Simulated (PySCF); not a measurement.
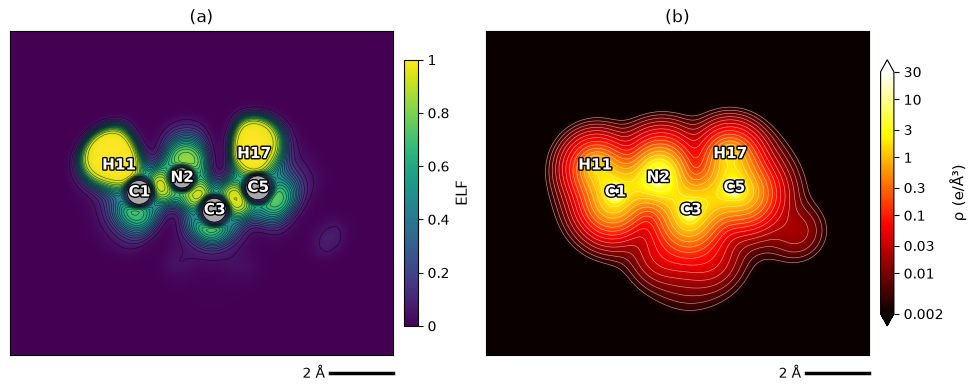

Figure 1: C4H12FNSi2. (a) ELF; (b) electron density on the plane of atoms C1, N2 and C3. Grey discs cover the atomic cores in the ELF map.

Geometry: GFN2-xTB.

Theory: PySCF, PBE0/pcSseg-1, SCF density, gas phase, non-relativistic.

Input

```
{"job": {"kind": "nmr", "xc": "PBE0", "basis": "pcSseg-1"}, "charge": 0, "multiplicity": 1}
C      2.029759    -1.086895    -0.725550
N      0.888735    -0.273870    -1.083251
C      0.077017     0.222694     0.020729
C      0.867451     1.057365     1.032478
C     -1.084683     1.069566    -0.587756
Si    -2.621084     0.016201    -0.136794
F     -3.586571     0.830789     0.890115
Si    -0.943026    -1.251369     0.816175
H      1.699923    -1.891879    -0.069417
H      2.837373    -0.539844    -0.218592
H      2.435762    -1.527053    -1.637137
H      1.204061     0.506969    -1.655217
H      1.626619     0.456771     1.530463
H      0.197361     1.449774     1.794401
H      1.359868     1.897913     0.538918
H     -1.102848     2.073579    -0.163449
H     -0.938341     1.189278    -1.660925
H     -3.566014    -0.267705    -1.210272
H     -0.653228    -2.573304     0.252628
H     -0.733283    -1.348301     2.269417
```

Run with:

```sh
OMP_NUM_THREADS=1 python probes_run.py task.json out
```

Read the bonding off the picture.

Answer.
- Atoms in the plane: C, N and H.
- C–N (1.45 Å): ρ is about 1.9 e/Å³ halfway; the ELF peaks at about 0.95 between the atoms (localised, covalent bonding).
- C–C (1.56 Å): ρ is about 1.5 e/Å³ halfway; the ELF peaks at about 0.95 between the atoms: localised, covalent bonding.

Timing: the PBE0/pcSseg-1 NMR shielding run behind this (20 atoms in its input) took 54 s (wall time) on one thread of Arm Neoverse V1, with a peak memory of 0.98 GiB. The host was shared, so the time is rough.
